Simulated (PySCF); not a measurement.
EPR calculation of C₂H₁₀Si₂ (charge −1)

The run: EPR calculation of C₂H₁₀Si₂, charge −1, multiplicity 2. Method and program: UKS B3LYP, IGLO-III on C Si, pcH-1 on H, non-relativistic, mean-field spin-orbit, GIAO (PySCF 2.14.0).

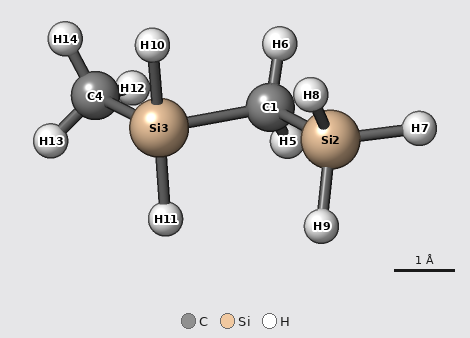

**Figure 1.** The structure as given in the input (ball-and-stick view, seen at a tilt; atoms are numbered from 1 in the order of the input). Bond lengths as drawn: C–H 1.10 to 1.11 Å, C–Si 1.85 to 1.96 Å and H–Si 1.50 to 1.62 Å.

### Input file
```
{"job": {"kind": "epr"}, "charge": -1, "multiplicity": 2}
C      0.727648    -0.664070     0.184158
Si     2.459567    -0.004551     0.249219
Si    -0.463347     0.859806    -0.152617
C     -2.283108     0.187111    -0.199524
H      0.474670    -1.143041     1.145350
H      0.642264    -1.406315    -0.627512
H      3.540992    -1.044718     0.502067
H      2.872134     0.643313    -1.042689
H      2.648685     0.994477     1.355961
H     -0.201468     0.776999    -1.746361
H     -0.505969     1.252118     1.413118
H     -2.340751    -0.827996     0.234196
H     -2.955950     0.828749     0.396218
H     -2.667666     0.128315    -1.232758
```

The first line tells a small driver script what to run in PySCF; the rest is the geometry in Å.

Run on 1 CPU thread, shared host.

Run as:
```bash
OMP_NUM_THREADS=1 python <driver script> task.json out
```

### Output
```
UKS, coarse grid
  cycle   1  E = -661.16401891  |g| = 4.36e-01
  cycle   2  E = -661.05297795  |g| = 6.11e-01
  cycle   3  E = -661.26923181  |g| = 5.04e-02
  cycle   4  E = -661.27035318  |g| = 2.05e-02
  cycle   5  E = -661.27054257  |g| = 8.79e-03
  cycle   6  E = -661.27058184  |g| = 1.41e-03
  cycle   7  E = -661.27058328  |g| = 4.37e-04
UKS, final grid
  cycle   1  E = -661.27055544  |g| = 4.19e-04
  cycle   2  E = -661.27055541  |g| = 4.85e-04
  cycle   3  E = -661.27055554  |g| = 8.02e-05
  cycle   4  E = -661.27055554  |g| = 1.64e-05
E = -661.27055554 Eh   <S^2> = 0.7532 (exact 0.7500)
g shifts (ppm)      1          2          3
  rmc           -92        -92        -92
  gc             11         10         26
  oz_so         -10        365       2331
  total         -90        283       2265
hyperfine (MHz)  atom isotope    a_iso     a_fc   dipolar eigenvalues
    0   13C      -6.41      -6.43     -1.74     -0.04      1.78
    1  29Si     -10.70     -10.73     -2.25      1.11      1.14
    2  29Si    -507.37    -508.07    -80.86     31.89     48.97
    3   13C     -12.65     -12.66     -0.84      0.23      0.61
    4    1H       1.07       1.07     -2.73      0.41      2.32
    5    1H       1.67       1.67     -2.81      0.42      2.38
    6    1H      10.12      10.12     -0.74     -0.70      1.43
    7    1H       0.11       0.11     -1.70     -1.19      2.89
    8    1H       0.17       0.17     -1.68     -1.20      2.88
    9    1H     249.90     249.89     -5.13     -1.98      7.11
   10    1H     236.65     236.64     -5.16     -2.17      7.33
   11    1H      17.77      17.77     -1.70     -0.62      2.32
   12    1H       7.38       7.38     -2.75     -0.89      3.64
   13    1H       1.13       1.13     -2.33     -0.96      3.29
```

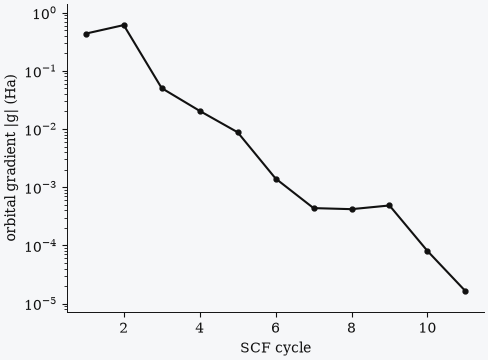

**Figure 2.** Convergence of the self-consistent field: orbital gradient |g| against the SCF cycle. All cycles printed in the log are drawn one after another.

### Results in brief

- outcome: converged
- total energy: −661.270556 hartree
- ⟨S²⟩: 0.753
- isotropic g: 2.0031
- wall time: 50 s
- peak memory: 0.97 GiB

Hardware used: one thread of Arm Neoverse V1. The machine was shared with other jobs.
